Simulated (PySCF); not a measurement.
# C3H5AlO2: one change and its effect

System: C3H5AlO2, SMILES C1=C[O][AlH2-][O+]=C1.
Method of run A: GIAO PBE0/STO-3G NMR shielding, non-relativistic, gas phase (PySCF 2.14.0).

The geometry comes from this level: PBE0-D3(BJ)/def2-SVP. Text and figures count atoms from 1; the logs count them from 0 in places.

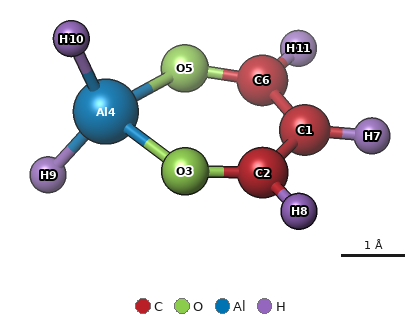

**Figure 1.** The input geometry (ball-and-stick view, seen at a tilt; atoms are numbered from 1 in the order of the input). Sticks mark near contacts.

Input, run A:
```
{"job": {"kind": "nmr", "xc": "PBE0", "basis": "STO-3G", "pop": true}, "charge": 0, "multiplicity": 1}
C      1.368311     0.348178    -0.144772
C      1.021407    -0.991305     0.050976
O     -0.155162    -1.438654     0.185695
Al    -1.745121    -0.450407     0.189113
O     -0.855924     1.168692    -0.110059
C      0.392977     1.346310    -0.215664
H      2.418341     0.618653    -0.250712
H      1.828910    -1.743222     0.093767
H     -2.590786    -0.826834    -1.099346
H     -2.343487    -0.443444     1.659406
H      0.717679     2.388893    -0.378999
```

The first line tells a small driver script what to run in PySCF; the rest is the geometry in Å.

Command:
```bash
OMP_NUM_THREADS=1 python <driver script> task.json out
```

Hardware: 1 CPU thread, shared host.

Output (run A):
```
coarse grid: 10160 points
cycle   1  E = -503.2986354309  dE =  9.953e-01  |g| = 7.856e-01  |ddm| = 4.406e+00
cycle   2  E = -502.7079466381  dE =  5.907e-01  |g| = 1.752e+00  |ddm| = 2.716e+00
cycle   3  E = -503.5025427952  dE = -7.946e-01  |g| = 1.772e-01  |ddm| = 1.850e+00
cycle   4  E = -503.5108868070  dE = -8.344e-03  |g| = 6.602e-02  |ddm| = 2.923e-01
cycle   5  E = -503.5121683273  dE = -1.282e-03  |g| = 1.017e-02  |ddm| = 8.293e-02
cycle   6  E = -503.5121992640  dE = -3.094e-05  |g| = 1.046e-03  |ddm| = 1.238e-02
cycle   7  E = -503.5121995248  dE = -2.607e-07  |g| = 4.414e-04  |ddm| = 1.715e-03
final grid: 94792 points
cycle   8  E = -503.4648286565  dE =  1.130e-05  |g| = 9.254e-03  |ddm| = 1.838e-02
cycle   9  E = -503.4647722186  dE =  5.644e-05  |g| = 1.667e-02  |ddm| = 2.927e-02
cycle  10  E = -503.4648528662  dE = -8.065e-05  |g| = 6.888e-04  |ddm| = 1.953e-02
cycle  11  E = -503.4648530139  dE = -1.478e-07  |g| = 1.357e-04  |ddm| = 1.030e-03
cycle  12  E = -503.4648530185  dE = -4.611e-09  |g| = 6.578e-05  |ddm| = 2.567e-04
cycle  13  E = -503.4648530199  dE = -1.367e-09  |g| = 1.453e-05  |ddm| = 1.072e-04
cycle  14  E = -503.4648530200  dE = -7.685e-11  |g| = 1.396e-06  |ddm| = 2.471e-05
converged SCF energy = -503.4648530200

GIAO shielding tensors (ppm)
atom      isotropic    diamagn.    paramagn.     s11        s22        s33       span
  0 C      137.700     255.615    -117.915     40.457    156.556    216.087    175.629
  1 C       99.634     254.595    -154.961     20.102    102.426    176.374    156.272
  2 O      129.382     380.557    -251.175   -204.035     98.294    493.886    697.921
  3 Al     462.359     781.867    -319.508    404.984    453.868    528.224    123.240
  4 O      129.775     380.576    -250.801   -203.473     98.866    493.933    697.405
  5 C       99.665     254.609    -154.944     20.155    102.459    176.380    156.225
  6 H       26.835      31.444      -4.609     25.495     26.407     28.602      3.106
  7 H       24.615      29.547      -4.932     23.350     23.507     26.986      3.636
  8 H       30.424      31.481      -1.057     27.735     28.536     35.000      7.264
  9 H       30.458      31.537      -1.078     27.753     28.532     35.090      7.337
 10 H       24.618      29.562      -4.944     23.352     23.512     26.991      3.639
```

Run B used a changed input.

The two runs side by side:

| quantity | run A | run B |
| --- | --- | --- |
| outcome | converged | converged |
| total energy (hartree) | −503.464853 | −509.724577 |
| HOMO (eV) | −4.28 | −7.27 |
| LUMO (eV) | 1.03 | −2.28 |
| dipole moment (D) | 2.17 | 4.31 |
| shielding of C1 (ppm) | 137.7 | 95.1 |
| shielding of C2 (ppm) | 99.6 | 22.7 |
| shielding of O3 (ppm) | 129.4 | 36.7 |
| shielding of Al4 (ppm) | 462.4 | 486.6 |
| shielding of O5 (ppm) | 129.8 | 37.1 |
| shielding of C6 (ppm) | 99.7 | 22.8 |
| shielding of H10 (ppm) | 30.5 | 27.1 |
| SCF iterations | 14 | 14 |
| basis functions | 39 | 68 |
| wall time (shared host) | 5 s | 10 s |

Which change of the input explains these differences?

The change (lines with − go, lines with + come):
```diff
-"basis": "STO-3G"
+"basis": "6-31G"
```

The total energy of run B is 3928.0 kcal/mol lower, which measures the change of settings and not a stability. The HOMO goes from −4.28 to −7.27 eV. The LUMO goes from 1.03 to −2.28 eV. The dipole moment goes from 2.17 to 4.31 D. Of all shieldings, the largest change is that of O3 and O5, by −92.7 ppm. The number of SCF iterations is the same. The basis functions go from 39 to 68.

Output (run B):
```
coarse grid: 10160 points
cycle   1  E = -509.6312099081  dE =  1.002e+00  |g| = 8.540e-01  |ddm| = 3.204e+00
cycle   2  E = -509.1982080448  dE =  4.330e-01  |g| = 1.708e+00  |ddm| = 2.331e+00
cycle   3  E = -509.7776179138  dE = -5.794e-01  |g| = 1.581e-01  |ddm| = 1.731e+00
cycle   4  E = -509.7838351398  dE = -6.217e-03  |g| = 5.645e-02  |ddm| = 2.404e-01
cycle   5  E = -509.7846127148  dE = -7.776e-04  |g| = 9.748e-03  |ddm| = 5.481e-02
cycle   6  E = -509.7846392052  dE = -2.649e-05  |g| = 1.783e-03  |ddm| = 1.317e-02
cycle   7  E = -509.7846400724  dE = -8.672e-07  |g| = 3.740e-04  |ddm| = 3.022e-03
final grid: 94792 points
cycle   8  E = -509.7245584629  dE = -7.005e-07  |g| = 9.524e-03  |ddm| = 1.563e-02
cycle   9  E = -509.7245110844  dE =  4.738e-05  |g| = 1.794e-02  |ddm| = 2.325e-02
cycle  10  E = -509.7245771290  dE = -6.604e-05  |g| = 1.074e-03  |ddm| = 1.666e-02
cycle  11  E = -509.7245774306  dE = -3.016e-07  |g| = 1.364e-04  |ddm| = 1.277e-03
cycle  12  E = -509.7245774344  dE = -3.792e-09  |g| = 7.026e-05  |ddm| = 2.171e-04
cycle  13  E = -509.7245774354  dE = -1.011e-09  |g| = 3.178e-05  |ddm| = 9.674e-05
cycle  14  E = -509.7245774356  dE = -2.077e-10  |g| = 9.545e-06  |ddm| = 3.658e-05
converged SCF energy = -509.7245774356

GIAO shielding tensors (ppm)
atom      isotropic    diamagn.    paramagn.     s11        s22        s33       span
  0 C       95.116     260.170    -165.054    -11.031    130.094    166.286    177.317
  1 C       22.723     249.571    -226.848    -71.495      6.245    133.418    204.913
  2 O       36.687     402.662    -365.975   -187.663    -67.602    365.328    552.991
  3 Al     486.586     794.515    -307.930    425.553    455.748    578.456    152.903
  4 O       37.103     402.667    -365.564   -186.957    -67.040    365.306    552.263
  5 C       22.775     249.581    -226.805    -71.461      6.357    133.430    204.891
  6 H       27.003      29.169      -2.166     25.609     27.296     28.103      2.493
  7 H       23.973      27.181      -3.208     21.703     24.455     25.759      4.056
  8 H       27.112      29.521      -2.409     24.141     25.352     31.843      7.702
  9 H       27.124      29.513      -2.389     24.143     25.349     31.879      7.736
 10 H       23.976      27.192      -3.216     21.706     24.460     25.764      4.058
```

Hardware used for the timed runs behind this: one thread of Arm Neoverse N1. The machines were shared with other jobs.
